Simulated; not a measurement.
# FePb3O: what a guessed cell relaxes into, part 2 of 3

The task: take a trial cell of FePb3O to zero force and stress.

DFT PBE, scalar-relativistic, plane waves, PAW. Earlier steps stand in the parts before.

## (3) Coarse relaxation

input.yaml

```yaml
crystal:
  lattice:
    - [4.36326442, 0.0, 0.0]
    - [0.0, 4.36326442, 0.0]
    - [0.0, 0.0, 7.01570953]
  atoms:
    - { symbol: Fe, position: [0.0, 0.0, 0.0], spin: 4.0 }
    - { symbol: Pb, position: [0.5, 0.5, 0.5] }
    - { symbol: Pb, position: [0.0, 0.0, 0.65550067] }
    - { symbol: Pb, position: [0.0, 0.0, 0.34449933] }
    - { symbol: O, position: [0.5, 0.5, 0.0] }
basis:
  ecutwfc: 420
kpoints:
  mp_grid: { grid: [4, 4, 4] }
hamiltonian:
  xc: pbe
scf:
  occupations: { method: gaussian, width: 0.1 }
  lower_state_search: "off"
output:
  forces: true
  stress: true
  eigenvalues: true
  populations: true
magnetization:
  spin_polarized: true
relax:
  adjacent_minimum: "off"
  f_tol: 0.04
  max_steps: 70
  cell: { stress_tol: 0.4 }
```

Started as:

```console
dft run input.yaml --threads 1 --pin off --max-ram 2560MiB --backend cpu --events-out ev --progress --plain --runs-dir out
```

Log:

```text
Warning: RAYON_NUM_THREADS=1 ignored (pool sized by the plan → 1); use --threads N
Engine: dft, aarch64-unknown-linux-gnu
Pseudopotentials: kind: paw
Pseudopotential: Fe, paw, valence charge 16, recommended cutoff 420 eV (normal), Fe.paw
Pseudopotential: Pb, paw, valence charge 14, recommended cutoff 420 eV (normal), Pb.paw
Pseudopotential: O, paw, valence charge 6, recommended cutoff 420 eV (normal), O.paw
Functional definition: PBE
  parameter kappa = 0.804
  parameter beta = 0.06672455060314922
  exchange = pbe_x(kappa = kappa, mu = beta*pi^2/3)
  correlation = pbe_c(beta = beta)
Crystal: 5 atoms, lattice volume = 133.566 Å³
Basis set: ecut = 420 eV, 2607 PW (Γ), exchange–correlation on 60×60×96 points (8 copies of the dense FFT grid, shifted against one another)
Bands: 41, of which v1, the nominal top of the filled ones, is band 32 counted from 1 (31 counted from 0)
Symmetry: 16 space group operations
Space group: P4/mmm (ITA 123), of the structure as read, at distance tolerance 5.1e-5 Å
Magnetic group: BNS 123.339 (UNI 999), of the structure as read, at distance tolerance 5.1e-5 Å
k-points: 18 of 64
Non-local potential: Fe, projectors of the file, l = 0: 3, l = 1: 2, l = 2: 3, l = 3: 1
Non-local potential: Pb, projectors of the file, l = 0: 2, l = 1: 2, l = 2: 2, l = 3: 2
Non-local potential: O, projectors of the file, l = 0: 2, l = 1: 2, l = 2: 1
PAW form: soft (Blöchl's): semilocal exchange-correlation on the pseudo side does not see the compensation charge
PAW one-centre angular grid: Fe, 590 points (default); XC on 64 Gauss nodes
PAW one-centre angular grid: Pb, 590 points (default); XC on 64 Gauss nodes
PAW one-centre angular grid: O, 110 points (default); XC on 64 Gauss nodes
Starting moments: Σ|m| = 4 μB on 1 of 5 sites
Initial wavefunctions: pseudopotential atomic-orbital guess
Functional: x = pbe(κ = 0.804, μ = 0.2195149727645171), c = pbe(β = 0.06672455060314922)
SCF iter   1: F=—  HF=-40776.994914 eV  |F-HF|=—  |Δ(HF+E_count)|=         —  Δρ=2.91e-1 (↑9.37e-2 ↓2.91e-1)  dr2=2.24e2  dr2_m=1.81e1  M=0.279 μB ∫|m|=0.334 μB  β_m=0.30  ethr=3.10e-3  ⟨swp⟩=11.8  Hψ=8436  notcnv=0
preconditioner: auto → Kerker (q_TF=auto, 2.413 Å⁻¹)  [metal: Δε(μ)=0.046 eV  Ē_g=14.879 eV  σ=0.100 eV  W_gap=0.25  n_scr=36 (ndim 8)  ℏωp=24.0 eV  f_vac=0.000  D(μ)=5.05/eV (n_scr^D=36)]
spin=Collinear: Kerker preconditioning applied to the charge; magnetization (m = ρ↑ − ρ↓) channel mixes plain (no charge-response kernel on spin).
SCF iter   2: F=—  HF=-40766.836693 eV  |F-HF|=—  |Δ(HF+E_count)|=    1.02e1  Δρ=1.27e-1 (↑1.27e-1 ↓1.17e-1)  dr2=7.02e1  dr2_m=2.03e-1  M=4.198 μB ∫|m|=4.715 μB  β_m=0.30  ethr=3.10e-3  ⟨swp⟩=5.6  Hψ=4524  notcnv=0  defer=78
preconditioner: auto → Resta (q_TF=auto, 2.413 Å⁻¹)  ε∞=3.5  [insulator: Δε(μ)=0.166 eV  Ē_g=15.180 eV  σ=0.100 eV  W_gap=0.65  n_scr=36 (ndim 8)  ℏωp=24.0 eV  f_vac=0.000  D(μ)=2.31/eV (n_scr^D=14)  ε∞_Penn≈3.5]
spin=Collinear: Resta preconditioning applied to the charge; magnetization (m = ρ↑ − ρ↓) channel mixes plain (no charge-response kernel on spin).
SCF iter   3: F=—  HF=-40757.230753 eV  |F-HF|=—  |Δ(HF+E_count)|=    9.61e0  Δρ=4.58e-2 (↑4.57e-2 ↓4.58e-2)  dr2=1.22e1  dr2_m=1.29e-1  M=3.671 μB ∫|m|=4.222 μB  β_m=0.30  ethr=3.10e-3  ⟨swp⟩=4.7  Hψ=3803  notcnv=0  defer=99
SCF iter   4: F=—  HF=-40755.829630 eV  |F-HF|=—  |Δ(HF+E_count)|=    1.40e0  Δρ=2.81e-2 (↑2.29e-2 ↓2.81e-2)  dr2=1.74e0  dr2_m=3.45e-1  M=3.414 μB ∫|m|=3.621 μB  β_m=0.30  ethr=3.10e-3  ⟨swp⟩=3.3  Hψ=2662  notcnv=0  defer=94
Mixer restart at iter 4: flushing history
spin-set hold released at iteration 4 (the charge has settled, or the pull on large starting moments outlasts its swing): the magnetisation degrees of freedom join the quasi-Newton model from the next iteration; the mixer history was flushed
SCF iter   5: F=—  HF=-40755.954740 eV  |F-HF|=—  |Δ(HF+E_count)|=   1.25e-1  Δρ=2.57e-2 (↑2.28e-2 ↓2.57e-2)  dr2=3.79e0  dr2_m=4.23e-2  M=3.684 μB ∫|m|=4.126 μB  β_m=0.26  ethr=2.71e-3  ⟨swp⟩=3.0  Hψ=2507  notcnv=0  defer=81
SCF iter   6: F=—  HF=-40755.825316 eV  |F-HF|=—  |Δ(HF+E_count)|=   1.29e-1  Δρ=4.40e-2 (↑1.44e-2 ↓4.40e-2)  dr2=3.63e0  dr2_m=6.93e-1  M=2.923 μB ∫|m|=3.217 μB  β_m=0.14  ethr=2.71e-3  ⟨swp⟩=2.8  Hψ=2114  notcnv=0  defer=81
SCF iter   7: F=—  HF=-40755.745435 eV  |F-HF|=—  |Δ(HF+E_count)|=   7.99e-2  Δρ=1.20e-2 (↑1.13e-2 ↓1.20e-2)  dr2=5.34e-1  dr2_m=1.20e-2  M=3.574 μB ∫|m|=3.834 μB  β_m=0.08  ethr=2.71e-3  ⟨swp⟩=2.4  Hψ=2025  notcnv=0  defer=78
SCF iter   8: F=—  HF=-40755.726727 eV  |F-HF|=—  |Δ(HF+E_count)|=   1.87e-2  Δρ=7.20e-3 (↑6.82e-3 ↓7.20e-3)  dr2=1.66e-1  dr2_m=8.96e-3  M=3.493 μB ∫|m|=3.776 μB  β_m=0.33  ethr=8.34e-4  ⟨swp⟩=2.8  Hψ=1973  notcnv=0  defer=78
SCF iter   9: F=—  HF=-40755.755262 eV  |F-HF|=—  |Δ(HF+E_count)|=   2.85e-2  Δρ=5.83e-3 (↑5.83e-3 ↓4.74e-3)  dr2=1.30e-1  dr2_m=1.51e-2  M=3.290 μB ∫|m|=3.620 μB  β_m=0.29  ethr=2.59e-4  ⟨swp⟩=2.6  Hψ=1969  notcnv=0  defer=78
SCF iter  10: F=—  HF=-40755.751537 eV  |F-HF|=—  |Δ(HF+E_count)|=   3.73e-3  Δρ=3.84e-3 (↑2.49e-3 ↓3.84e-3)  dr2=1.78e-2  dr2_m=9.81e-3  M=3.249 μB ∫|m|=3.621 μB  β_m=0.65  ethr=2.02e-4  ⟨swp⟩=1.9  Hψ=1806  notcnv=0  defer=78
SCF iter  11: F=—  HF=-40755.757712 eV  |F-HF|=—  |Δ(HF+E_count)|=   6.17e-3  Δρ=5.33e-3 (↑4.20e-3 ↓5.33e-3)  dr2=8.59e-2  dr2_m=1.39e-2  M=3.120 μB ∫|m|=3.587 μB  β_m=0.27  ethr=2.78e-5  ⟨swp⟩=2.0  Hψ=1899  notcnv=0  defer=79  recentre
SCF iter  12: F=—  HF=-40755.755980 eV  |F-HF|=—  |Δ(HF+E_count)|=   1.73e-3  Δρ=2.42e-3 (↑2.42e-3 ↓1.93e-3)  dr2=2.37e-3  dr2_m=5.33e-3  M=3.170 μB ∫|m|=3.673 μB  β_m=0.67  ethr=2.78e-5  ⟨swp⟩=2.1  Hψ=1803  notcnv=0  defer=79
SCF iter  13: F=—  HF=-40755.767422 eV  |F-HF|=—  |Δ(HF+E_count)|=   1.14e-2  Δρ=4.93e-3 (↑4.93e-3 ↓3.80e-3)  dr2=7.32e-2  dr2_m=1.38e-2  M=2.904 μB ∫|m|=3.768 μB  β_m=0.84  ethr=3.70e-6  ⟨swp⟩=3.0  Hψ=2895  notcnv=0  defer=79  recentre
SCF iter  14: F=—  HF=-40755.760445 eV  |F-HF|=—  |Δ(HF+E_count)|=   6.98e-3  Δρ=4.01e-3 (↑3.73e-3 ↓4.01e-3)  dr2=4.22e-2  dr2_m=1.11e-2  M=3.024 μB ∫|m|=3.661 μB  β_m=0.92  ethr=3.70e-6  ⟨swp⟩=2.3  Hψ=2145  notcnv=0  defer=79
SCF iter  15: F=—  HF=-40755.768488 eV  |F-HF|=—  |Δ(HF+E_count)|=   8.04e-3  Δρ=4.25e-3 (↑4.25e-3 ↓4.06e-3)  dr2=4.98e-2  dr2_m=1.27e-2  M=2.862 μB ∫|m|=3.806 μB  β_m=0.09  ethr=3.70e-6  ⟨swp⟩=2.7  Hψ=2028  notcnv=0  defer=79
SCF iter  16: F=—  HF=-40755.770127 eV  |F-HF|=—  |Δ(HF+E_count)|=   1.64e-3  Δρ=2.23e-3 (↑2.08e-3 ↓2.23e-3)  dr2=1.30e-3  dr2_m=5.31e-3  M=2.863 μB ∫|m|=3.884 μB  β_m=0.98  ethr=3.70e-6  ⟨swp⟩=2.5  Hψ=2779  notcnv=0  defer=83
SCF iter  17: F=—  HF=-40755.771526 eV  |F-HF|=—  |Δ(HF+E_count)|=   1.40e-3  Δρ=3.91e-3 (↑3.66e-3 ↓3.91e-3)  dr2=3.76e-2  dr2_m=1.06e-2  M=2.794 μB ∫|m|=3.859 μB  β_m=0.33  ethr=2.03e-6  ⟨swp⟩=2.9  Hψ=2906  notcnv=0  defer=86  recentre
SCF iter  18: F=—  HF=-40755.776303 eV  |F-HF|=—  |Δ(HF+E_count)|=   4.78e-3  Δρ=2.04e-3 (↑2.04e-3 ↓1.13e-3)  dr2=4.88e-3  dr2_m=2.70e-3  M=2.725 μB ∫|m|=4.030 μB  β_m=0.40  ethr=2.03e-6  ⟨swp⟩=3.1  Hψ=2845  notcnv=0  defer=86
SCF iter  19: F=—  HF=-40755.776684 eV  |F-HF|=—  |Δ(HF+E_count)|=   3.81e-4  Δρ=1.71e-3 (↑8.63e-4 ↓1.71e-3)  dr2=7.14e-3  dr2_m=9.48e-4  M=2.543 μB ∫|m|=4.200 μB  β_m=0.66  ethr=2.03e-6  ⟨swp⟩=3.3  Hψ=3029  notcnv=0  defer=87
SCF iter  20: F=—  HF=-40755.774480 eV  |F-HF|=—  |Δ(HF+E_count)|=   2.20e-3  Δρ=2.25e-3 (↑1.14e-3 ↓2.25e-3)  dr2=5.20e-3  dr2_m=2.56e-3  M=2.515 μB ∫|m|=4.234 μB  β_m=0.83  ethr=2.03e-6  ⟨swp⟩=2.6  Hψ=2199  notcnv=0  defer=87
SCF iter  21: F=—  HF=-40755.778012 eV  |F-HF|=—  |Δ(HF+E_count)|=   3.53e-3  Δρ=1.10e-3 (↑2.54e-4 ↓1.10e-3)  dr2=2.48e-3  dr2_m=3.19e-4  M=2.686 μB ∫|m|=4.073 μB  β_m=0.85  ethr=2.03e-6  ⟨swp⟩=3.3  Hψ=2903  notcnv=0  defer=87
SCF iter  22: F=—  HF=-40755.778012 eV  |F-HF|=—  |Δ(HF+E_count)|=   9.03e-7  Δρ=9.08e-4 (↑2.70e-4 ↓9.08e-4)  dr2=1.91e-3  dr2_m=1.94e-4  M=2.683 μB ∫|m|=4.069 μB  β_m=0.69  ethr=2.03e-6  ⟨swp⟩=1.5  Hψ=1646  notcnv=0  defer=86
SCF iter  23: F=—  HF=-40755.778284 eV  |F-HF|=—  |Δ(HF+E_count)|=   2.71e-4  Δρ=2.62e-4 (↑1.59e-4 ↓2.62e-4)  dr2=3.00e-5  dr2_m=5.05e-5  M=2.644 μB ∫|m|=4.093 μB  β_m=0.74  ethr=2.03e-6  ⟨swp⟩=2.4  Hψ=1965  notcnv=0  defer=86
SCF iter  24: F=—  HF=-40755.778321 eV  |F-HF|=—  |Δ(HF+E_count)|=   3.70e-5  Δρ=1.86e-4 (↑4.03e-5 ↓1.86e-4)  dr2=7.50e-5  dr2_m=8.65e-6  M=2.617 μB ∫|m|=4.114 μB  β_m=0.74  ethr=4.68e-8  ⟨swp⟩=3.4  Hψ=2821  notcnv=0  defer=86
SCF iter  25: F=—  HF=-40755.778325 eV  |F-HF|=—  |Δ(HF+E_count)|=   3.82e-6  Δρ=2.10e-5 (↑1.91e-5 ↓2.10e-5)  dr2=1.41e-6  dr2_m=2.72e-7  M=2.626 μB ∫|m|=4.110 μB  β_m=0.72  ethr=4.68e-8  ⟨swp⟩=2.3  Hψ=1940  notcnv=0  defer=86
SCF iter  26: F=—  HF=-40755.778325 eV  |F-HF|=—  |Δ(HF+E_count)|=   2.58e-7  Δρ=2.27e-5 (↑7.63e-6 ↓2.27e-5)  dr2=1.28e-6  dr2_m=1.07e-7  M=2.625 μB ∫|m|=4.110 μB  β_m=0.71  ethr=2.21e-9  ⟨swp⟩=2.6  Hψ=1924  notcnv=0  defer=86
SCF iter  27: F=-40755.778325 eV  HF=-40755.778325 eV  |F-HF|=2.18e-8  |Δ(HF+E_count)|=   2.16e-8  Δρ=3.20e-6 (↑3.17e-6 ↓3.20e-6)  dr2=3.15e-8  dr2_m=5.30e-9  M=2.625 μB ∫|m|=4.110 μB  ethr=1.56e-10  ⟨swp⟩=15.5  Hψ=8517  notcnv=0
SCF 1 converged in 27 iterations: F = -40755.778325 eV  dr2 = 3.15e-8
relax step   1: F+E_penalty+E_count = -40755.77832484 eV  Δ(F+E_penalty+E_count) = +0.000e0 eV  max|allowed force component| = 1.530e1 eV/Å  Δτ_max = 0.0000 Å  P = +16.151 GPa  Ω = 133.566 Å³  (27 SCF iters, dr2 threshold 1.00e-7 eV, accepted)
[... from here on, the SCF cycles and remarks between the steps are left out, and one step in 2 is shown ...]
relax step   2: F+E_penalty+E_count = -40758.99917828 eV  Δ(F+E_penalty+E_count) = -3.221e0 eV  max|allowed force component| = 3.612e-1 eV/Å  Δτ_max = 0.1951 Å  P = +4.766 GPa  Ω = 137.767 Å³  energy of the carried Pulay correction = -3.118e-3 eV  (13 SCF iters, dr2 threshold 5.00e-7 eV, accepted)
relax step   4: F+E_penalty+E_count = -40760.51630149 eV  Δ(F+E_penalty+E_count) = -6.778e-1 eV  max|allowed force component| = 7.694e-1 eV/Å  Δτ_max = 0.0098 Å  P = -0.687 GPa  Ω = 135.416 Å³  energy of the carried Pulay correction = -1.385e-3 eV  (12 SCF iters, dr2 threshold 5.00e-7 eV, accepted)
relax step   6: F+E_penalty+E_count = -40761.89886649 eV  Δ(F+E_penalty+E_count) = -5.758e-1 eV  max|allowed force component| = 1.026e0 eV/Å  Δτ_max = 0.0285 Å  P = -0.295 GPa  Ω = 121.584 Å³  energy of the carried Pulay correction = +9.457e-3 eV  (15 SCF iters, dr2 threshold 5.00e-7 eV, accepted)
relax step   8: F+E_penalty+E_count = -40762.53869819 eV  Δ(F+E_penalty+E_count) = -2.889e-1 eV  max|allowed force component| = 1.294e0 eV/Å  Δτ_max = 0.0812 Å  P = +0.934 GPa  Ω = 108.213 Å³  energy of the carried Pulay correction = +2.112e-2 eV  (17 SCF iters, dr2 threshold 5.00e-7 eV, accepted)
relax step  10: F+E_penalty+E_count = -40762.75589609 eV  Δ(F+E_penalty+E_count) = -1.198e-1 eV  max|allowed force component| = 2.944e-1 eV/Å  Δτ_max = 0.0002 Å  P = +0.993 GPa  Ω = 104.581 Å³  energy of the carried Pulay correction = +2.452e-2 eV  (13 SCF iters, dr2 threshold 5.00e-7 eV, accepted)
relax step  12: F+E_penalty+E_count = -40762.76695737 eV  Δ(F+E_penalty+E_count) = -1.502e-3 eV  max|allowed force component| = 2.067e-4 eV/Å  Δτ_max = 0.0099 Å  P = -0.017 GPa  Ω = 105.168 Å³  energy of the carried Pulay correction = +2.396e-2 eV  (7 SCF iters, dr2 threshold 5.00e-7 eV, accepted)
relax step  14: F+E_penalty+E_count = -40763.89338371 eV  Δ(F+E_penalty+E_count) = -3.992e-1 eV  max|allowed force component| = 7.927e-2 eV/Å  Δτ_max = 0.0329 Å  P = +5.377 GPa  Ω = 105.049 Å³  energy of the carried Pulay correction = -1.526e-5 eV  (13 SCF iters, dr2 threshold 5.00e-7 eV, accepted)
relax step  16: F+E_penalty+E_count = -40764.39963432 eV  Δ(F+E_penalty+E_count) = -2.101e-1 eV  max|allowed force component| = 3.180e-2 eV/Å  Δτ_max = 0.0102 Å  P = +2.472 GPa  Ω = 107.518 Å³  energy of the carried Pulay correction = -2.476e-3 eV  (12 SCF iters, dr2 threshold 5.00e-7 eV, accepted)
relax step  18: F+E_penalty+E_count = -40764.53851310 eV  Δ(F+E_penalty+E_count) = -2.360e-2 eV  max|allowed force component| = 2.020e-2 eV/Å  Δτ_max = 0.0030 Å  P = -0.117 GPa  Ω = 110.552 Å³  energy of the carried Pulay correction = -5.348e-3 eV  (11 SCF iters, dr2 threshold 5.00e-7 eV, accepted)
relax step  20: F+E_penalty+E_count = -40764.63452086 eV  Δ(F+E_penalty+E_count) = -2.135e-2 eV  max|allowed force component| = 1.809e-2 eV/Å  Δτ_max = 0.0013 Å  P = +0.342 GPa  Ω = 111.565 Å³  energy of the carried Pulay correction = -9.241e-4 eV  (9 SCF iters, dr2 threshold 5.00e-7 eV, accepted)
relax step  22: F+E_penalty+E_count = -40764.73835243 eV  Δ(F+E_penalty+E_count) = -9.538e-2 eV  max|allowed force component| = 2.568e-1 eV/Å  Δτ_max = 0.0629 Å  P = +0.702 GPa  Ω = 110.794 Å³  energy of the carried Pulay correction = -3.080e-4 eV  (15 SCF iters, dr2 threshold 5.00e-7 eV, accepted)
relax step  24: F+E_penalty+E_count = -40764.81387502 eV  Δ(F+E_penalty+E_count) = +3.037e-3 eV  max|allowed force component| = 1.576e-1 eV/Å  Δτ_max = 0.0533 Å  P = +1.660 GPa  Ω = 111.335 Å³  energy of the carried Pulay correction = -8.864e-4 eV  (11 SCF iters, dr2 threshold 5.00e-7 eV, rejected (line search))
relax step  26: F+E_penalty+E_count = -40764.84187538 eV  Δ(F+E_penalty+E_count) = -1.066e-2 eV  max|allowed force component| = 3.469e-3 eV/Å  Δτ_max = 0.0369 Å  P = -0.013 GPa  Ω = 113.624 Å³  energy of the carried Pulay correction = -3.119e-3 eV  (7 SCF iters, dr2 threshold 5.00e-7 eV, accepted)
relax step  28: F+E_penalty+E_count = -40764.86825506 eV  Δ(F+E_penalty+E_count) = -2.437e-2 eV  max|allowed force component| = 2.220e-3 eV/Å  Δτ_max = 0.0000 Å  P = +0.252 GPa  Ω = 113.325 Å³  stress off target by 7.45e-1 GPa  SCF on the basis re-selected at this cell (its energy is not comparable with the rows above)  (9 SCF iters)
relax step  30: F+E_penalty+E_count = -40764.87146631 eV  Δ(F+E_penalty+E_count) = -1.101e-3 eV  max|allowed force component| = 8.393e-3 eV/Å  Δτ_max = 0.0000 Å  P = -0.060 GPa  Ω = 114.457 Å³  stress off target by 1.42e-1 GPa  SCF on the basis re-selected at this cell (its energy is not comparable with the rows above)  (7 SCF iters)
[... 1 line left out ...]
SCF converged after 7 iterations
Magnetization: 3.1834 μB (33.5917 up, 30.4083 down)
Absolute magnetization: 3.7101 μB (∫|ρ↑−ρ↓|, with the PAW one-centre terms)
Spin contamination: 0.2096 ħ² per cell (⟨S²⟩ above its minimum at these occupations)
Per-site moments (μB) at R_I (Å): [(2.9939588728689355, 0.8843490129698471), (-0.010354515229826798, 1.250658368013218), (-0.0438510511917913, 1.2080969037676719), (-0.04385105119179131, 1.2080969037676734), (0.22644616045176025, 0.8843490129698471)]
Free energy (F): -40764.871466 eV
Harris-Foulkes:  -40764.871466 eV  (|F-HF|=3.86e-10)
Internal energy: -40764.860070 eV  (E = F + TS)
E sigma→0 (E₀):  -40764.865768 eV
Entropy (-TS):   -0.011396 eV (-2.279 meV/atom)
Fermi energy:    11.362085 eV
--- Per-component energies (eV) ---
  E_band       = -445.506546
  E_kinetic    = 1383.877047
  E_local      = -7780.243094  (includes V_loc(G=0)·N_el)
  E_nonlocal   = 1324.757892
  E_hartree    = 3306.516045
  E_xc         = -849.223941
  E_vxc        = -637.363229  (∫ρ·V_xc dr)
  E_paw        = -32747.774650  (= ΣΔE_a)
  E_vpaw       = -1349.572258  (= ΣTr[D̂ρ^β])
  E_aug_tail   = 0.003364  (compensation charges beyond the density's cutoff)
  E_ewald      = -5402.772733
  E_smearing   = -0.011396  (= −TS)
  E_closure    = 0.000000  (closes the sum)
  Σ components = -40764.871466   (vs F -40764.871466, Δ=0.00e0)
--- Forces (eV/Å), atoms counted from 1 ---
  atom   1  Fe     0.00000000     0.00000000     0.00000000
  atom   2  Pb     0.00000000     0.00000000     0.00000000
  atom   3  Pb     0.00000000     0.00000000    -0.00839279
  atom   4  Pb     0.00000000     0.00000000     0.00839279
  atom   5  O      0.00000000     0.00000000     0.00000000
  max |Σ_I F_I| component: 1.34e-29 eV/Å
--- Stress (GPa, compression-positive) ---
       -0.142005       0.000000       0.000000
        0.000000      -0.142005       0.000000
        0.000000       0.000000       0.104000
  P = ⅓ Tr σ = -0.0600 GPa (-0.600 kbar)
--- Band table (eV; the first three rows and the last of 36) ---
[... 4 lines left out ...]
--- Relaxed structure (26 steps of the walk, 25 accepted, 4 SCFs on fresh bases) ---
  F+E_penalty+E_count = -40764.87146631 eV   max|allowed force component| = 8.393e-3 eV/Å   (the final SCF, on the basis selected at the relaxed cell)
  cell:  # Å, volume = 114.4570 Å³
    - [3.0318990739714375, 2.9385506475028324e-33, 0.0]
    - [2.6097617638661517e-33, 3.0318990739714375, 0.0]
    - [0.0, 0.0, 12.451248299604114]
  atoms:
    - { symbol: Fe, position: [-2.9152864014530835e-34, 1.754896202625353e-34, -5.439780012028201e-19] }
    - { symbol: Pb, position: [0.5, 0.5, 0.5] }
    - { symbol: Pb, position: [-1.341086919239535e-34, -4.676044902259735e-35, 0.7647850483551415] }
    - { symbol: Pb, position: [-1.8273128272178705e-34, -6.589912837919139e-35, 0.23521495164485878] }
    - { symbol: O, position: [0.5, 0.5, -5.439780012028201e-19] }
--- Löwdin populations: 5 sites ---
  site symbol       q [e]    m [muB]
     0     Fe     15.0073     3.1488
     1     Pb     13.9067    -0.0139
     2     Pb     13.9775    -0.1157
     3     Pb     13.9775    -0.1157
     4      O      6.8906     0.2907
  spilling = 0.003756 (of n_electrons = 64.000000)
```

Wall time 7 min (1 thread of Arm Neoverse V2, shared host); peak memory 0.51 GiB.

Step by step:

| step | energy from step 1 (eV/cell) | largest force component (eV/Å) | pressure (GPa) | volume (Å³) |
| --- | --- | --- | --- | --- |
| 1 | 0.0000 | 15.2951 | 16.15 | 133.57 |
| 2 | -3.2209 | 0.3612 | 4.77 | 137.77 |
| 3 | -4.0602 | 0.5688 | 1.37 | 138.43 |
| 4 | -4.7380 | 0.7694 | -0.69 | 135.42 |
| 5 | -5.5448 | 0.8085 | -0.95 | 128.83 |
| 6 | -6.1205 | 1.0259 | -0.30 | 121.58 |
| 7 | -6.4714 | 1.4505 | 1.24 | 114.00 |
| 8 | -6.7604 | 1.2939 | 0.93 | 108.21 |
| 9 | -6.8578 | 0.1023 | -6.23 | 108.95 |
| 10 | -6.9776 | 0.2944 | 0.99 | 104.58 |
| 11 | -6.9871 | 0.1013 | 0.05 | 105.40 |
| 12 | -6.9886 | 0.0002 | -0.02 | 105.17 |
| 13 | -7.7158 | 0.0193 | 6.53 | 105.17 |
| 14 | -8.1151 | 0.0793 | 5.38 | 105.05 |
| 15 | -8.4112 | 0.0480 | 3.28 | 106.91 |
| 16 | -8.6213 | 0.0318 | 2.47 | 107.52 |
| 17 | -8.7366 | 0.0538 | 1.03 | 109.07 |
| 18 | -8.7602 | 0.0202 | -0.12 | 110.55 |
| 19 | -8.8348 | 0.0289 | 0.76 | 110.55 |
| 20 | -8.8562 | 0.0181 | 0.34 | 111.56 |
| 21 | -8.8647 | 0.0722 | -0.07 | 112.38 |
| 22 | -8.9600 | 0.2568 | 0.70 | 110.79 |
| 23 | -9.0386 | 0.2446 | 1.32 | 110.83 |
| 24 | -9.0356 | 0.1576 | 1.66 | 111.34 |
| 25 | -9.0529 | 0.1261 | -0.71 | 113.98 |
| 26 | -9.0635 | 0.0035 | -0.01 | 113.62 |
| 27 | -9.0656 | 0.0014 | -0.02 | 113.32 |
| 28 | -9.0899 | 0.0022 | 0.25 | 113.32 |
| 29 | -9.0920 | 0.0084 | -0.06 | 114.46 |
| 30 | -9.0931 | 0.0084 | -0.06 | 114.46 |

Step 1 is the start. Steps 13, 19, 28, 30 each repeat the geometry before them on a plane-wave basis chosen anew, so the energy can jump there without any move. Step 24 was tried and not accepted.

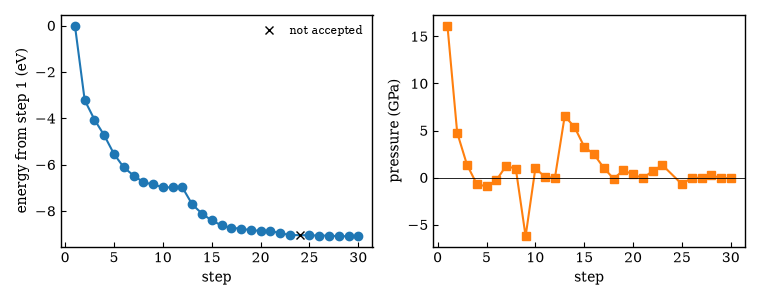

Energy and pressure along the relaxation.

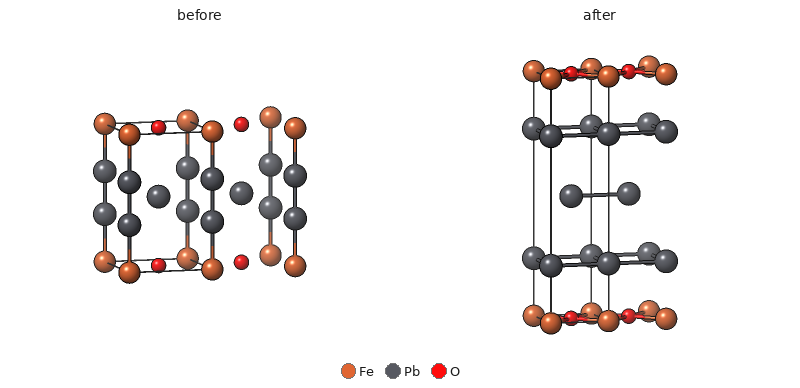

Before and after, at one scale.

|  | before | after | change |
| --- | --- | --- | --- |
| a (Å) | 4.363 | 3.032 | -30.5 % |
| b (Å) | 4.363 | 3.032 | -30.5 % |
| c (Å) | 7.016 | 12.451 | +77.5 % |
| volume (Å³/atom) | 26.71 | 22.89 | -14.3 % |
| shortest distance (Å) | 2.182 | 2.144 | -1.7 % |
| space group (0.01 Å) | P4/mmm | P4/mmm | same |

Forces and stress were held to the start's 16 operations: a distortion of lower symmetry was not tested.

By site:

```
atom  moment in the atom's sphere (μB)  Löwdin electrons
 Fe1                              2.99             15.01
 Pb2                             -0.01             13.91
 Pb3                             -0.04             13.98
 Pb4                             -0.04             13.98
  O5                              0.23              6.89
```

The Löwdin counts miss 0.24 of the 64 electrons, which the atomic orbitals do not span, so they are no charges.

(Part 2 of 3 ends here.)
